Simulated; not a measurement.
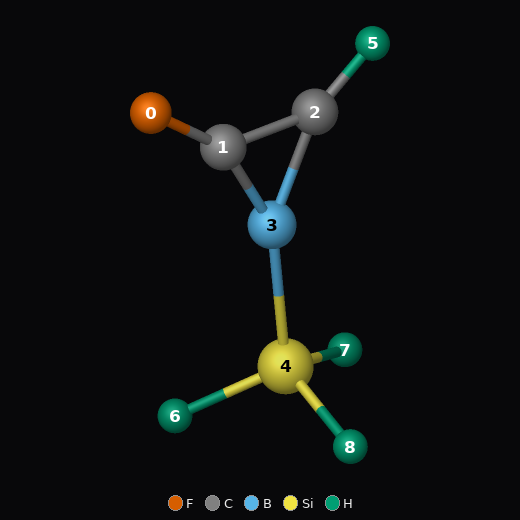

Starting geometry of the run. Atoms are numbered from 0, in the order of the input.

Input:

```yaml
crystal:
  periodic: [false, false, false]
  atoms:
    - {symbol: F, position_ang: [2.114190, 1.761738, -1.149905]}
    - {symbol: C, position_ang: [1.463682, 0.752872, -0.626320]}
    - {symbol: C, position_ang: [1.689600, -0.487542, -0.204813]}
    - {symbol: B, position_ang: [0.294682, 0.044224, -0.108592]}
    - {symbol: Si, position_ang: [-1.608899, -0.179343, 0.420344]}
    - {symbol: H, position_ang: [2.449562, -1.245514, -0.081754]}
    - {symbol: H, position_ang: [-2.516451, 0.608512, -0.455368]}
    - {symbol: H, position_ang: [-2.024649, -1.606497, 0.370351]}
    - {symbol: H, position_ang: [-1.773216, 0.305351, 1.818860]}
basis:
  gaussian: {orbitals: "6-31G*"}
hamiltonian: {xc: {name: BLYP}, dispersion: d3bjatm}
md: {timestep: 2 fs, n_steps: 50, ensemble: nvt_langevin, temperature: 500, initial_velocities: maxwell_boltzmann, friction: 0.01, seed: 148}
```

Command:

```sh
dft run in.yaml --threads 2 --pin off --events-out ev --progress --plain --max-ram 4352MiB
```

What the program printed (its end):

```
mean field -13405.01591295 eV, -492.6252485549 hartree, gradient 2.1e-5 eV, S^2 0.000000; 1 other end points of the search recorded, 0 dependent functions left out
the calculation of the forces begins
reference -13405.01621692 eV, -492.6252597254 hartree; 22, 22 occupied and 65, 65 virtual orbitals, 973 factors
md step    50: t =   100.00 fs  T =   468.7 K  F+E_penalty+E_count = -13405.38402951 eV  E_kin = 0.545278 eV  (29 SCF iters, 5 dispersion substeps)
Total energy: -13405.38433347 eV, -492.6387877593 hartree
Atom 0 at     2.343070     1.479491    -0.522044 Å, force    -0.241859    -0.320169    -0.214756 eV/Å
Atom 1 at     1.491345     0.436592    -0.364585 Å, force     0.375283     1.431320     0.354522 eV/Å
Atom 2 at     1.553407    -0.867690    -0.083514 Å, force    -2.809069     2.400359    -0.666814 eV/Å
Atom 3 at     0.169584    -0.159079    -0.150949 Å, force     0.869523    -0.428454    -0.021264 eV/Å
Atom 4 at    -1.783620    -0.313307     0.044018 Å, force    -0.261755     1.018160     0.430444 eV/Å
Atom 5 at     2.285300    -1.561628    -0.057765 Å, force     2.283846    -2.800283     0.447517 eV/Å
Atom 6 at    -2.540544     0.134021    -1.177259 Å, force     0.073989     0.124155     0.143045 eV/Å
Atom 7 at    -2.026673    -1.736466     0.170487 Å, force    -0.465376    -0.855421     0.307131 eV/Å
Atom 8 at    -2.250987     0.495524     1.297880 Å, force     0.175417    -0.569666    -0.779825 eV/Å
Dipole moment:     0.134600    -0.171850     0.005067 e Å
```

The calculation finished and met its thresholds.

Run time: the run behind this (9 atoms in its input) took 71 s of wall time on 2 threads of Arm Neoverse V1. The host was shared, so the time is rough. The program was a development build.
